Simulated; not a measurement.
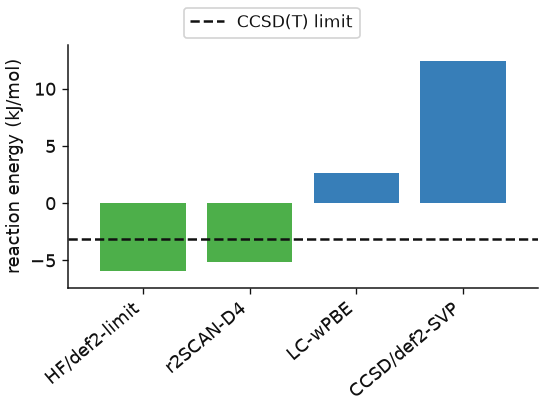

Electronic reaction energy of CH₄Cl₂HfOS (C[O][Hf]([SH])([Cl])[Cl]) + HCl (Cl) → HfHSCl₃ ([SH][Hf]([Cl])([Cl])[Cl]) + CH₄O (CO) (SMILES in brackets) at several levels (functionals in def2-TZVPP unless a basis is named), isolated molecules at PBE0-D4 triple-zeta geometries, minima by their frequencies, no zero-point or thermal terms. The line is frozen-core CCSD(T) at the basis limit (MP2 extrapolated from triple and quadruple zeta, plus CCSD(T) less MP2 in a smaller set). No dispersion term is added to LC-wPBE. The distance of CCSD/def2-SVP to the limit includes basis error. Core potentials past Kr. The limit lies 5.8 kJ/mol from CCSD(T)/def2-TZVPP, so the line itself is uncertain by a part of that.

Q: What do zero-point energy and temperature add?

A: Zero-point change 10.7 kJ/mol; at 298.15 K and 1 bar the CCSD(T) limit plus thermal terms gives an enthalpy of reaction of 4.5 and a free energy of 3.6 kJ/mol (harmonic PBE0-D4 modes, ideal gas).

Q: Which level comes closest to the line (CCSD(T) limit), and which misses most?

A: Closest r2SCAN-D4 (−5.2 kJ/mol), against −3.1 kJ/mol; farthest CCSD/def2-SVP (12.4 kJ/mol).

Caveats: outer-core shells are correlated without core-valence functions, which makes the correlated values less sure; spin-orbit coupling is left out, and with Hf it can shift these values; one conformer of each flexible molecule.
